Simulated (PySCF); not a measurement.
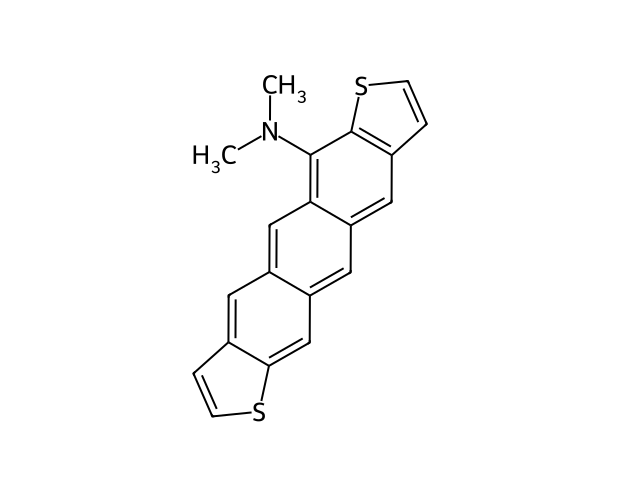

The geometry was computed by an optimisation with GFN2-xTB. No frequency run is at hand to confirm it as a minimum. Method: PBE0/6-31G*, gas phase (PySCF 2.14.0). Excitations: vertical, Tamm–Dancoff approximation.

What does the calculation give?

The species is C₂₀H₁₅NS₂ (`CN(C)c1c2cc3cc4ccsc4cc3cc2cc2ccsc12`).
- dipole moment: 0.92 D
- HOMO energy (Kohn–Sham orbital): −4.91 eV
- LUMO energy (Kohn–Sham orbital): −1.87 eV
- HOMO–LUMO gap: 3.04 eV
- mean static polarisability: 292.5 bohr³
- lowest vertical singlet excitation: 2.77 eV
- its oscillator strength: 0.139

Time and hardware: the PySCF run behind this (38 atoms in its input) took 1.7 min of wall time on one thread of Arm Neoverse V2, with a peak memory of 0.72 GiB. The host was shared with other jobs.
